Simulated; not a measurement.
# MoIr3: a trial structure relaxed

The task: take a trial cell of MoIr3 to zero force and stress.

Computed with an electronic-structure code (DFT PBE, scalar-relativistic, plane waves, PAW, unless a step's input says otherwise).

**1. The structure to begin with**

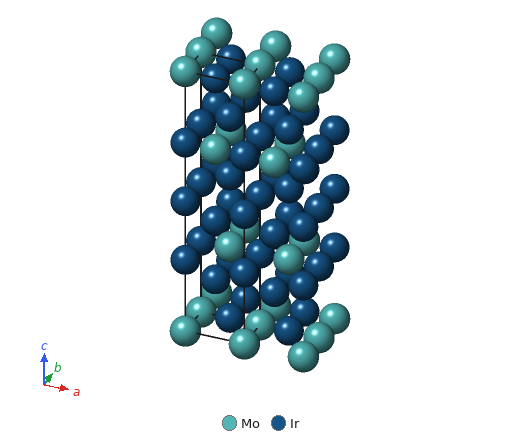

The starting structure, seen slightly off an axis (molybdenum teal, iridium blue). 2×2×1 cells are drawn. Atoms on the faces are drawn again on the opposite ones. The cell drawn here is the conventional one.

As a file:

```
Mo Ir
1.0
     2.03582    1.17538    4.62106
    -2.03582    1.17538    4.62106
     0.00000   -2.35076    4.62106
Mo Ir
1 3
Direct
  0.00000 0.00000 0.00000
  0.72581 0.72581 0.72581
  0.27419 0.27419 0.27419
  0.50000 0.50000 0.50000
```

Recipe of the guess: random cell by space group and Wyckoff sites (R-3m, No. 166). The dimensions are guesses.

**2. The guess as it stands, on a coarse mesh**

Input file input.yaml:

```yaml
crystal:
  lattice:
    - [2.03582186, 1.1753823, 4.62106106]
    - [-2.03582186, 1.1753823, 4.62106106]
    - [0.0, -2.3507646, 4.62106106]
  atoms:
    - { symbol: Mo, position: [0.0, 0.0, 0.0] }
    - { symbol: Ir, position: [0.72580945, 0.72580945, 0.72580945] }
    - { symbol: Ir, position: [0.27419055, 0.27419055, 0.27419055] }
    - { symbol: Ir, position: [0.5, 0.5, 0.5] }
basis:
  ecutwfc: 420
kpoints:
  mp_grid: { grid: [6, 6, 6] }
hamiltonian:
  xc: pbe
scf:
  occupations: { method: gaussian, width: 0.1 }
  lower_state_search: "off"
output:
  forces: true
  stress: true
  eigenvalues: true
```

On the command line:

```
dft run input.yaml --threads 1 --pin off --max-ram 2560MiB --backend cpu --events-out ev --progress --plain --runs-dir out
```

Log, cut to the lines that bear on the results:

```text
Warning: RAYON_NUM_THREADS=1 ignored (pool sized by the plan → 1); use --threads N
[...]
Pseudopotentials: kind: paw
Pseudopotential: Mo, paw, valence charge 14, recommended cutoff 420 eV (normal), Mo.paw
Pseudopotential: Ir, paw, valence charge 17, recommended cutoff 420 eV (normal), Ir.paw
Functional definition: PBE
[...]
Crystal: 4 atoms, lattice volume = 66.346 Å³
Basis set: ecut = 420 eV, 1281 PW (Γ), exchange–correlation on 72×72×72 points (8 copies of the dense FFT grid, shifted against one another)
Bands: 39, of which v1, the nominal top of the filled ones, is band 33 counted from 1 (32 counted from 0)
Symmetry: 12 space group operations
Space group: R-3m (ITA 166), of the structure as read, at distance tolerance 4.0e-5 Å
[...]
SCF converged after 7 iterations
Free energy (F): -40758.642066 eV
[...]
E sigma→0 (E₀):  -40758.626375 eV
Entropy (-TS):   -0.031383 eV (-7.846 meV/atom)
Fermi energy:    20.739583 eV
[...]
--- Forces (eV/Å), atoms counted from 1 ---
  atom   1  Mo     0.00000000     0.00000000    -0.00000000
  atom   2  Ir     0.00000000    -0.00000000     0.35267244
  atom   3  Ir     0.00000000     0.00000000    -0.35267244
  atom   4  Ir     0.00000000     0.00000000    -0.00000000
[...]
--- Stress (GPa, compression-positive) ---
       14.777778       0.000000       0.000000
        0.000000      14.777778       0.000000
        0.000000       0.000000     -18.554356
  P = ⅓ Tr σ = 3.6671 GPa (36.671 kbar)
--- Band table (eV; the first three rows and the last of 32) ---
[...]
```

Wall time 5.8 s (1 thread of Intel Xeon Platinum 8259CL at 2.50GHz (Skylake/Cascade Lake), shared host); peak memory 0.45 GiB.

The probe gives pressure 3.7 GPa, largest force 0.35 eV/Å, gap on this mesh none (metal). A cheap, loose relaxation comes first.

**3. A loose first relaxation**

Edit input.yaml of step 2 so:

```diff
@@ -23 +23,6 @@
   eigenvalues: true
+relax:
+  adjacent_minimum: "off"
+  f_tol: 0.04
+  max_steps: 70
+  cell: { stress_tol: 0.4 }
```

On the command line:

```
dft run input.yaml --threads 1 --pin off --max-ram 2560MiB --backend cpu --events-out ev --progress --plain --runs-dir out
```

Log:

```text
Warning: RAYON_NUM_THREADS=1 ignored (pool sized by the plan → 1); use --threads N
Engine: dft, x86_64-unknown-linux-gnu
Pseudopotentials: kind: paw
Pseudopotential: Mo, paw, valence charge 14, recommended cutoff 420 eV (normal), Mo.paw
Pseudopotential: Ir, paw, valence charge 17, recommended cutoff 420 eV (normal), Ir.paw
Functional definition: PBE
  parameter kappa = 0.804
  parameter beta = 0.06672455060314922
  exchange = pbe_x(kappa = kappa, mu = beta*pi^2/3)
  correlation = pbe_c(beta = beta)
Crystal: 4 atoms, lattice volume = 66.346 Å³
Basis set: ecut = 420 eV, 1281 PW (Γ), exchange–correlation on 72×72×72 points (8 copies of the dense FFT grid, shifted against one another)
Bands: 39, of which v1, the nominal top of the filled ones, is band 33 counted from 1 (32 counted from 0)
Symmetry: 12 space group operations
Space group: R-3m (ITA 166), of the structure as read, at distance tolerance 4.0e-5 Å
k-points: 32 of 216
Non-local potential: Mo, projectors of the file, l = 0: 3, l = 1: 2, l = 2: 2, l = 3: 1
Non-local potential: Ir, projectors of the file, l = 0: 3, l = 1: 2, l = 2: 2, l = 3: 1
PAW form: soft (Blöchl's): semilocal exchange-correlation on the pseudo side does not see the compensation charge
PAW one-centre angular grid: Mo, 590 points (default); XC on 64 Gauss nodes
PAW one-centre angular grid: Ir, 590 points (default); XC on 64 Gauss nodes
Initial density: superposition of atomic densities (neutral atoms: chi_scale 0, normalization atom), corrected by the library's trained network
Initial wavefunctions: pseudopotential atomic-orbital guess
Functional: x = pbe(κ = 0.804, μ = 0.2195149727645171), c = pbe(β = 0.06672455060314922)
SCF iter   1: F=—  HF=-40758.649725 eV  |F-HF|=—  |Δ(HF+E_count)|=         —  Δρ=1.07e-2  dr2=1.21e-1  ethr=1.77e-3  ⟨swp⟩=5.1  Hψ=4272  notcnv=0
preconditioner: auto → Kerker (q_TF=auto, 2.719 Å⁻¹)  [metal: Δε(μ)=0.013 eV  Ē_g=5.050 eV  σ=0.100 eV  W_gap=0.07  n_scr=20 (ndim 8)  ℏωp=26.2 eV  f_vac=0.000  D(μ)=6.75/eV (n_scr^D=96)]
SCF iter   2: F=—  HF=-40758.644589 eV  |F-HF|=—  |Δ(HF+E_count)|=   5.14e-3  Δρ=5.47e-3  dr2=3.45e-2  ethr=1.86e-4  ⟨swp⟩=1.0  Hψ=1504  notcnv=0
SCF iter   3: F=—  HF=-40758.642123 eV  |F-HF|=—  |Δ(HF+E_count)|=   2.47e-3  Δρ=8.08e-4  dr2=9.30e-4  ethr=5.31e-5  ⟨swp⟩=1.2  Hψ=1226  notcnv=0
SCF iter   4: F=—  HF=-40758.642072 eV  |F-HF|=—  |Δ(HF+E_count)|=   5.10e-5  Δρ=2.23e-4  dr2=4.84e-5  ethr=1.43e-6  ⟨swp⟩=2.1  Hψ=1681  notcnv=0
SCF iter   5: F=—  HF=-40758.642067 eV  |F-HF|=—  |Δ(HF+E_count)|=   5.66e-6  Δρ=5.56e-5  dr2=3.03e-6  ethr=7.44e-8  ⟨swp⟩=2.0  Hψ=1636  notcnv=0
SCF iter   6: F=—  HF=-40758.642066 eV  |F-HF|=—  |Δ(HF+E_count)|=   2.24e-7  Δρ=1.15e-5  dr2=1.09e-7  ethr=4.66e-9  ⟨swp⟩=2.0  Hψ=1751  notcnv=0
SCF iter   7: F=-40758.642066 eV  HF=-40758.642066 eV  |F-HF|=5.97e-10  |Δ(HF+E_count)|=   7.88e-9  Δρ=2.42e-6  dr2=2.32e-9  ethr=1.54e-10  ⟨swp⟩=7.8  Hψ=4042  notcnv=0
SCF 1 converged in 7 iterations: F = -40758.642066 eV  dr2 = 2.32e-9
relax step   1: F+E_penalty+E_count = -40758.64206635 eV  Δ(F+E_penalty+E_count) = +0.000e0 eV  max|allowed force component| = 3.527e-1 eV/Å  Δτ_max = 0.0000 Å  P = +3.667 GPa  Ω = 66.346 Å³  (7 SCF iters, dr2 threshold 1.00e-7 eV, accepted)
Crystal: 4 atoms, lattice volume = 66.320 Å³
Basis set: ecut = 420 eV, 1275 PW (Γ), exchange–correlation on 72×72×72 points (8 copies of the dense FFT grid, shifted against one another)
Initial density: handed on by an earlier stage of this run
Initial wavefunctions: those handed on with the density
iter 1 solved again at ethr=2.93e-5 eV; its pass at ethr=3.10e-3 eV (dr2=1.91e-2 eV) is discarded
SCF iter   1: F=—  HF=-40759.291188 eV  |F-HF|=—  |Δ(HF+E_count)|=         —  Δρ=7.16e-3  dr2=1.84e-2  ethr=2.93e-5  ⟨swp⟩=2.1  Hψ=6165  notcnv=0
preconditioner: auto → Kerker (q_TF=auto, 2.719 Å⁻¹)  [metal: Δε(μ)=0.031 eV  Ē_g=4.984 eV  σ=0.100 eV  W_gap=0.17  n_scr=20 (ndim 8)  ℏωp=26.2 eV  f_vac=0.000  D(μ)=5.38/eV (n_scr^D=64)]
SCF iter   2: F=—  HF=-40759.289758 eV  |F-HF|=—  |Δ(HF+E_count)|=   1.43e-3  Δρ=3.85e-3  dr2=5.59e-3  ethr=2.84e-5  ⟨swp⟩=1.0  Hψ=1248  notcnv=0
SCF iter   3: F=—  HF=-40759.289480 eV  |F-HF|=—  |Δ(HF+E_count)|=   2.78e-4  Δρ=5.31e-4  dr2=1.77e-4  ethr=8.60e-6  ⟨swp⟩=2.4  Hψ=1826  notcnv=0
SCF iter   4: F=—  HF=-40759.289488 eV  |F-HF|=—  |Δ(HF+E_count)|=   8.11e-6  Δρ=8.41e-5  dr2=3.36e-6  ethr=2.72e-7  ⟨swp⟩=2.4  Hψ=1784  notcnv=0
iter 5 did not close the SCF: its close was put off for the readings that it lacked (scf_convergence_deferred on its scf_iter line)
SCF iter   5: F=-40759.289488 eV  HF=-40759.289488 eV  |F-HF|=3.08e-8  |Δ(HF+E_count)|=   4.03e-7  Δρ=1.35e-5  dr2=1.14e-7  ethr=5.17e-9  ⟨swp⟩=2.2  Hψ=2184  notcnv=0
SCF iter   6: F=-40759.289488 eV  HF=-40759.289488 eV  |F-HF|=3.33e-9  |Δ(HF+E_count)|=   1.15e-8  Δρ=3.24e-6  dr2=8.53e-9  ethr=1.75e-10  ⟨swp⟩=2.0  Hψ=3755  notcnv=0
SCF 2 converged in 6 iterations: F = -40759.289488 eV  dr2 = 8.53e-9
relax step   2: F+E_penalty+E_count = -40759.28948842 eV  Δ(F+E_penalty+E_count) = -6.474e-1 eV  max|allowed force component| = 2.370e-1 eV/Å  Δτ_max = 0.0137 Å  P = -3.414 GPa  Ω = 66.320 Å³  energy of the carried Pulay correction = +1.022e-5 eV  (6 SCF iters, dr2 threshold 4.00e-7 eV, accepted)
Crystal: 4 atoms, lattice volume = 65.129 Å³
Basis set: ecut = 420 eV, 1249 PW (Γ), exchange–correlation on 72×72×72 points (8 copies of the dense FFT grid, shifted against one another)
iter 1 solved again at ethr=5.38e-5 eV; its pass at ethr=3.10e-3 eV (dr2=3.50e-2 eV) is discarded
SCF iter   1: F=—  HF=-40759.902946 eV  |F-HF|=—  |Δ(HF+E_count)|=         —  Δρ=9.50e-3  dr2=3.34e-2  ethr=5.38e-5  ⟨swp⟩=1.8  Hψ=5895  notcnv=0
preconditioner: auto → Kerker (q_TF=auto, 2.727 Å⁻¹)  [metal: Δε(μ)=0.016 eV  Ē_g=5.089 eV  σ=0.100 eV  W_gap=0.09  n_scr=20 (ndim 8)  ℏωp=26.4 eV  f_vac=0.000  D(μ)=6.03/eV (n_scr^D=70)]
SCF iter   2: F=—  HF=-40759.897609 eV  |F-HF|=—  |Δ(HF+E_count)|=   5.34e-3  Δρ=4.70e-3  dr2=8.66e-3  ethr=5.14e-5  ⟨swp⟩=1.0  Hψ=1248  notcnv=0
SCF iter   3: F=—  HF=-40759.896306 eV  |F-HF|=—  |Δ(HF+E_count)|=   1.30e-3  Δρ=7.05e-4  dr2=2.56e-4  ethr=1.33e-5  ⟨swp⟩=2.6  Hψ=1956  notcnv=0
SCF iter   4: F=—  HF=-40759.896315 eV  |F-HF|=—  |Δ(HF+E_count)|=   9.32e-6  Δρ=1.04e-4  dr2=6.12e-6  ethr=3.94e-7  ⟨swp⟩=2.5  Hψ=1782  notcnv=0
SCF iter   5: F=—  HF=-40759.896315 eV  |F-HF|=—  |Δ(HF+E_count)|=   1.28e-7  Δρ=2.38e-5  dr2=4.05e-7  ethr=9.42e-9  ⟨swp⟩=2.1  Hψ=1780  notcnv=0
SCF iter   6: F=-40759.896315 eV  HF=-40759.896315 eV  |F-HF|=2.16e-9  |Δ(HF+E_count)|=   3.51e-8  Δρ=6.00e-6  dr2=2.28e-8  ethr=6.15e-10  ⟨swp⟩=4.8  Hψ=4042  notcnv=0
SCF 3 converged in 6 iterations: F = -40759.896315 eV  dr2 = 2.28e-8
relax step   3: F+E_penalty+E_count = -40759.89631542 eV  Δ(F+E_penalty+E_count) = -6.068e-1 eV  max|allowed force component| = 3.425e-1 eV/Å  Δτ_max = 0.0114 Å  P = -4.343 GPa  Ω = 65.129 Å³  energy of the carried Pulay correction = +4.883e-4 eV  (6 SCF iters, dr2 threshold 4.00e-7 eV, accepted)
[... 12 lines left out ...]
relax step   4: F+E_penalty+E_count = -40760.42555779 eV  Δ(F+E_penalty+E_count) = -5.292e-1 eV  max|allowed force component| = 2.111e-1 eV/Å  Δτ_max = 0.0148 Å  P = -2.824 GPa  Ω = 63.674 Å³  energy of the carried Pulay correction = +1.085e-3 eV  (6 SCF iters, dr2 threshold 4.00e-7 eV, accepted)
[... 12 lines left out ...]
relax step   5: F+E_penalty+E_count = -40760.63387597 eV  Δ(F+E_penalty+E_count) = -2.083e-1 eV  max|allowed force component| = 1.077e0 eV/Å  Δτ_max = 0.0375 Å  P = +4.510 GPa  Ω = 61.215 Å³  energy of the carried Pulay correction = +2.123e-3 eV  (6 SCF iters, dr2 threshold 4.00e-7 eV, accepted)
[... 11 lines left out ...]
relax step   6: F+E_penalty+E_count = -40760.71726953 eV  Δ(F+E_penalty+E_count) = -8.339e-2 eV  max|allowed force component| = 1.925e-1 eV/Å  Δτ_max = 0.1621 Å  P = -1.631 GPa  Ω = 61.254 Å³  energy of the carried Pulay correction = +2.106e-3 eV  (6 SCF iters, dr2 threshold 4.00e-7 eV, accepted)
[... 11 lines left out ...]
relax step   7: F+E_penalty+E_count = -40760.74610852 eV  Δ(F+E_penalty+E_count) = -2.884e-2 eV  max|allowed force component| = 5.030e-2 eV/Å  Δτ_max = 0.0147 Å  P = -1.813 GPa  Ω = 61.362 Å³  energy of the carried Pulay correction = +2.060e-3 eV  (6 SCF iters, dr2 threshold 4.00e-7 eV, accepted)
[... 11 lines left out ...]
relax step   8: F+E_penalty+E_count = -40760.74962139 eV  Δ(F+E_penalty+E_count) = -3.513e-3 eV  max|allowed force component| = 3.325e-2 eV/Å  Δτ_max = 0.0171 Å  P = +0.628 GPa  Ω = 60.776 Å³  energy of the carried Pulay correction = +2.313e-3 eV  (6 SCF iters, dr2 threshold 4.00e-7 eV, accepted)
[... 12 lines left out ...]
relax step   9: F+E_penalty+E_count = -40760.75007324 eV  Δ(F+E_penalty+E_count) = -4.519e-4 eV  max|allowed force component| = 7.895e-3 eV/Å  Δτ_max = 0.0100 Å  P = +0.025 GPa  Ω = 60.940 Å³  energy of the carried Pulay correction = +2.242e-3 eV  (6 SCF iters, dr2 threshold 4.00e-7 eV, accepted)
Basis set: ecut = 420 eV, 1243 PW (Γ), exchange–correlation on 60×60×60 points (8 copies of the dense FFT grid, shifted against one another)
Initial wavefunctions: pseudopotential atomic-orbital guess (no wavefunctions were taken with the density)
iter 1 solved again at ethr=1.33e-7 eV; its pass at ethr=3.10e-3 eV (dr2=8.63e-5 eV) is discarded
SCF iter   1: F=—  HF=-40760.749804 eV  |F-HF|=—  |Δ(HF+E_count)|=         —  Δρ=7.90e-4  dr2=2.49e-5  ethr=1.33e-7  ⟨swp⟩=3.0  Hψ=7137  notcnv=0
preconditioner: auto → Kerker (q_TF=auto, 2.758 Å⁻¹)  [metal: Δε(μ)=0.040 eV  Ē_g=5.377 eV  σ=0.100 eV  W_gap=0.22  n_scr=14 (ndim 8)  ℏωp=27.3 eV  f_vac=0.000  D(μ)=2.48/eV (n_scr^D=14)]
SCF iter   2: F=—  HF=-40760.750073 eV  |F-HF|=—  |Δ(HF+E_count)|=   2.69e-4  Δρ=4.05e-4  dr2=6.27e-6  ethr=3.83e-8  ⟨swp⟩=1.0  Hψ=1248  notcnv=0
SCF iter   3: F=—  HF=-40760.750174 eV  |F-HF|=—  |Δ(HF+E_count)|=   1.01e-4  Δρ=1.89e-5  dr2=3.84e-8  ethr=9.65e-9  ⟨swp⟩=2.9  Hψ=2410  notcnv=0
SCF iter   4: F=—  HF=-40760.750175 eV  |F-HF|=—  |Δ(HF+E_count)|=   5.31e-7  Δρ=1.82e-6  dr2=5.09e-10  ethr=5.90e-11  ⟨swp⟩=2.1  Hψ=1736  notcnv=0
iter 5 did not close the SCF: its close was put off for the readings that it lacked (scf_convergence_deferred on its scf_iter line)
SCF iter   5: F=-40760.750175 eV  HF=-40760.750175 eV  |F-HF|=1.46e-11  |Δ(HF+E_count)|=   1.00e-9  Δρ=2.79e-7  dr2=4.64e-11  ethr=1.00e-12  ⟨swp⟩=2.6  Hψ=2143  notcnv=0
SCF iter   6: F=-40760.750175 eV  HF=-40760.750175 eV  |F-HF|=0.00e0  |Δ(HF+E_count)|=    0.00e0  Δρ=4.95e-8  dr2=1.42e-12  ethr=1.00e-12  ⟨swp⟩=1.1  Hψ=2642  notcnv=0
SCF 10 converged in 6 iterations: F = -40760.750175 eV  dr2 = 1.42e-12
relax step  10: F+E_penalty+E_count = -40760.75017455 eV  Δ(F+E_penalty+E_count) = -1.013e-4 eV  max|allowed force component| = 9.104e-3 eV/Å  Δτ_max = 0.0000 Å  P = +0.141 GPa  Ω = 60.940 Å³  stress off target by 1.81e-1 GPa  SCF on the basis re-selected at this cell (its energy is not comparable with the rows above)  (6 SCF iters)
basis re-selected at this cell: Δ(F+E_penalty+E_count) = -1.013e-4 eV, ΔP = +0.115 GPa vs the last step (what re-selecting the basis moved, of the pressure what is left beyond the Pulay correction that the steps carried, after the strain that the cell walked since its last selection, with what the two solves' SCF thresholds leave and, on support functions, any second-order correction that the steps lacked; it is no measure of the basis error at this ecutwfc). The dense FFT grid was sized anew with the basis: this SCF ran on 30×30×30 points, the steps before it on 36×36×36, so part of this shift can come from that change (see relax.cell in the input reference). This SCF's stress stands 1.81e-1 GPa from its target on what of the cell is left free (relax.cell.stress_tol is 4.00e-1 GPa) and its largest allowed force component is 9.10e-3 eV/Å (relax.f_tol is 4.00e-2 eV/Å): within both
SCF converged after 6 iterations
Free energy (F): -40760.750175 eV
Harris-Foulkes:  -40760.750175 eV  (|F-HF|=0.00e0)
Internal energy: -40760.737790 eV  (E = F + TS)
E sigma→0 (E₀):  -40760.743982 eV
Entropy (-TS):   -0.012384 eV (-3.096 meV/atom)
Fermi energy:    23.035074 eV
--- Per-component energies (eV) ---
  E_band       = -392.890543
  E_kinetic    = 2308.023606
  E_local      = -4303.096403  (includes V_loc(G=0)·N_el)
  E_nonlocal   = 361.716099
  E_hartree    = 1603.859947
  E_xc         = -985.909512
  E_vxc        = -1127.243392  (∫ρ·V_xc dr)
  E_paw        = -30871.794607  (= ΣΔE_a)
  E_vpaw       = -840.010539  (= ΣTr[D̂ρ^β])
  E_aug_tail   = 0.000226  (compensation charges beyond the density's cutoff)
  E_ewald      = -8873.537147
  E_smearing   = -0.012384  (= −TS)
  E_closure    = 0.000000  (closes the sum)
  Σ components = -40760.750175   (vs F -40760.750175, Δ=0.00e0)
--- Forces (eV/Å), atoms counted from 1 ---
  atom   1  Mo    -0.00000000    -0.00000000     0.00000000
  atom   2  Ir    -0.00000000    -0.00000000     0.00910415
  atom   3  Ir    -0.00000000     0.00000000    -0.00910415
  atom   4  Ir    -0.00000000     0.00000000    -0.00000000
  max |Σ_I F_I| component: 2.08e-17 eV/Å
--- Stress (GPa, compression-positive) ---
        0.180687       0.000000      -0.000000
        0.000000       0.180687      -0.000000
       -0.000000       0.000000       0.060285
  P = ⅓ Tr σ = 0.1406 GPa (1.406 kbar)
--- Band table (eV; the first three rows and the last of 32) ---
  k-point 0: bands = ["-69.3210", "-69.3076", "-68.9323", "-38.5876", "-26.3336", "-26.2725", "-26.2397", "-26.2397", "-26.1927", "-26.1927", "-25.7832", "-25.7596", "-25.7596", "-12.6533", "-12.6533", "-12.6417", "13.3666", "16.5245", "16.5245", "18.6522", "18.7066", "18.7066", "18.9453", "18.9899", "18.9899", "19.9554", "20.1118", "20.1118", "22.6352", "22.6352", "22.8157", "22.8157", "24.4985", "24.4985", "25.0143", "25.0683", "25.0683", "27.8911", "30.3964"]
  k-point 1: bands = ["-69.3198", "-69.3082", "-68.9328", "-38.5880", "-26.3491", "-26.2776", "-26.2391", "-26.2348", "-26.1976", "-26.1734", "-25.7867", "-25.7587", "-25.7556", "-12.6561", "-12.6521", "-12.6413", "13.8151", "16.7751", "16.8048", "17.9855", "18.4366", "18.5122", "19.1412", "19.1499", "19.1648", "19.8481", "20.0010", "20.5235", "22.4186", "22.4479", "22.7709", "22.8758", "23.6158", "24.3164", "24.3248", "24.7320", "24.8464", "28.6001", "29.8720"]
  k-point 2: bands = ["-69.3171", "-69.3100", "-68.9337", "-38.5889", "-26.3710", "-26.2740", "-26.2357", "-26.2220", "-26.2096", "-26.1650", "-25.7977", "-25.7493", "-25.7476", "-12.6612", "-12.6497", "-12.6403", "14.9903", "17.2854", "17.5467", "17.9391", "18.2706", "18.3969", "18.4943", "19.0050", "19.0843", "19.3571", "19.6146", "20.5594", "22.0316", "22.1748", "22.4864", "22.8934", "23.0412", "23.7500", "23.8923", "24.2716", "24.5000", "27.3923", "29.4692"]
  k-point 31: bands = ["-69.3161", "-69.3097", "-68.9351", "-38.5883", "-26.3340", "-26.2799", "-26.2799", "-26.2243", "-26.1739", "-26.1739", "-25.8320", "-25.7378", "-25.7378", "-12.6526", "-12.6526", "-12.6485", "16.5822", "16.5993", "17.7137", "18.1599", "18.1599", "18.3678", "18.3678", "18.7068", "18.7068", "19.3836", "19.3836", "19.5179", "22.6248", "22.6248", "23.1868", "23.1868", "23.3604", "23.3604", "23.8544", "23.8544", "24.1409", "24.3551", "29.7807"]
--- Relaxed structure (9 steps of the walk, 9 accepted, 1 SCFs on fresh bases) ---
  F+E_penalty+E_count = -40760.75017455 eV   max|allowed force component| = 9.104e-3 eV/Å   (the final SCF, on the basis selected at the relaxed cell)
  cell:  # Å, volume = 60.9402 Å³
    - [2.1966647180368253, 1.2682449662779145, 3.6457399149910614]
    - [-2.1966647180368253, 1.2682449662779145, 3.6457399149910614]
    - [-1.1988443961521161e-34, -2.536489932555828, 3.6457399149910614]
  atoms:
    - { symbol: Mo, position: [1.9848938597941404e-34, 3.047208107861306e-35, 4.1940485458415795e-35] }
    - { symbol: Ir, position: [0.7387547872925568, 0.7387547872925568, 0.7387547872925567] }
    - { symbol: Ir, position: [0.26124521270744294, 0.26124521270744294, 0.26124521270744294] }
    - { symbol: Ir, position: [0.5, 0.5, 0.5] }
```

It took 49 s on 1 thread of Intel Xeon Platinum 8259CL at 2.50GHz (Skylake/Cascade Lake), shared host; peak memory 0.47 GiB.

The steps of the relaxation:

| step | energy from step 1 (eV/cell) | largest force component (eV/Å) | pressure (GPa) | volume (Å³) |
| --- | --- | --- | --- | --- |
| 1 | 0.0000 | 0.3527 | 3.67 | 66.35 |
| 2 | -0.6474 | 0.2370 | -3.41 | 66.32 |
| 3 | -1.2542 | 0.3425 | -4.34 | 65.13 |
| 4 | -1.7835 | 0.2111 | -2.82 | 63.67 |
| 5 | -1.9918 | 1.0774 | 4.51 | 61.21 |
| 6 | -2.0752 | 0.1925 | -1.63 | 61.25 |
| 7 | -2.1040 | 0.0503 | -1.81 | 61.36 |
| 8 | -2.1076 | 0.0333 | 0.63 | 60.78 |
| 9 | -2.1080 | 0.0079 | 0.03 | 60.94 |
| 10 | -2.1081 | 0.0091 | 0.14 | 60.94 |

Step 1 is the start. Step 10 repeats the geometry before it on a plane-wave basis chosen anew for that cell, so its energy need not be comparable with the rows above.

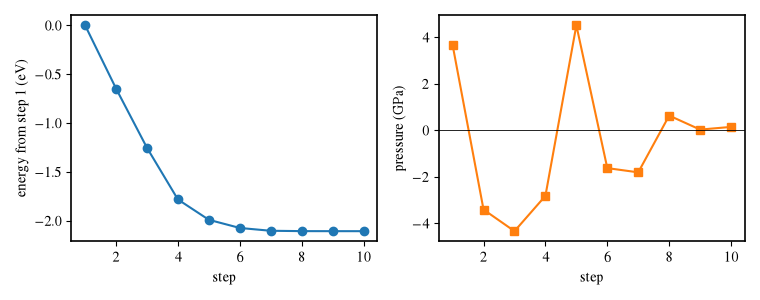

Energy and pressure along the relaxation.

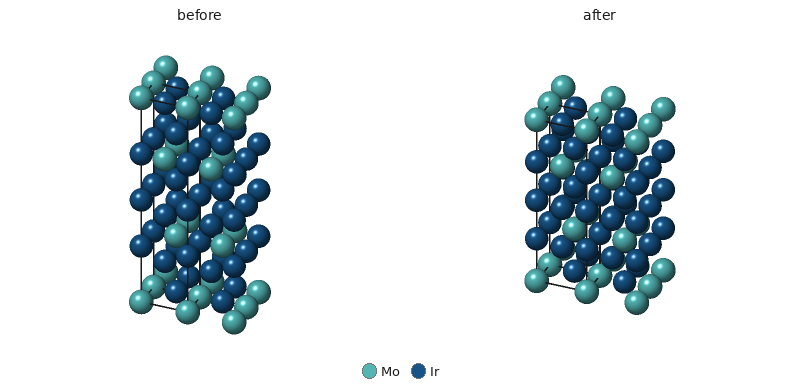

Before and after, at one scale.

Lengths and angles in the start's conventional setting:

|  | before | after | change |
| --- | --- | --- | --- |
| a (Å) | 4.072 | 4.393 | +7.9 % |
| b (Å) | 4.072 | 4.393 | +7.9 % |
| c (Å) | 13.863 | 10.937 | -21.1 % |
| volume (Å³/atom) | 16.59 | 15.24 | -8.1 % |
| shortest distance (Å) | 2.490 | 2.611 | +4.9 % |
| space group (0.01 Å) | R-3m | R-3m | same |

Forces and stress were held to the start's 12 operations: a distortion of lower symmetry was not tested.

(Continued in part 2 of 2.)
